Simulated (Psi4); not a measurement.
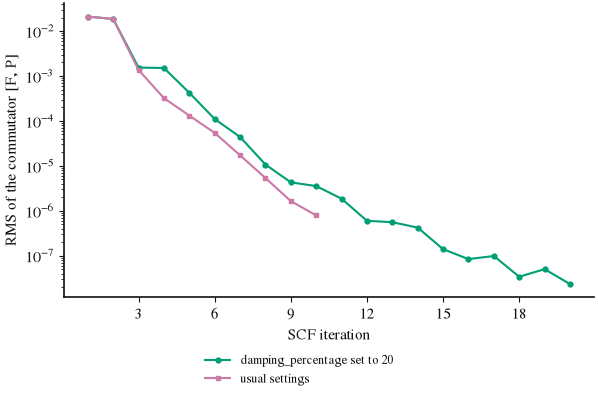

Two SCF runs that differ in one setting.
- system: ClGaH, multiplicity 2
- method: UHF TDHF, cc-pVTZ-DK (Psi4 1.11)

> Which runs converged, and in how many iterations?

“usual settings” converged in 10 iterations. “damping_percentage set to 20” converged in 20 iterations. Damping keeps part of the old density at each step, which slows an SCF that didn't need it. Both end at the same energy within 1 meV.

Time and hardware: of two timed runs behind this (inputs of 3 atoms), the shorter took 6 s of wall time and the longer 6.6 s, on one thread of Intel Xeon 6975P-C (Granite Rapids). The hosts were shared, so the times are rough.
